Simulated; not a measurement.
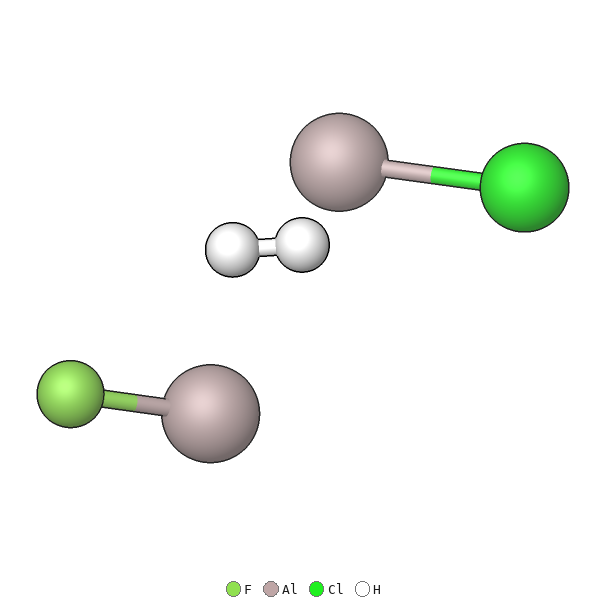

Figure made from data computed with an electronic-structure code.

A ball-and-stick model of a molecule.

Describe the molecule.

The species is Al2ClFH2. Judged by distances it falls into 3 fragments: AlF, AlCl, H2. The point group is C1.

Time and hardware: the PBE0-D4/def2-TZVP run behind this (6 atoms in its input) took 1.7 min of wall time on 2 threads of Arm Neoverse V2. The host was shared with other jobs. The program was a development build.
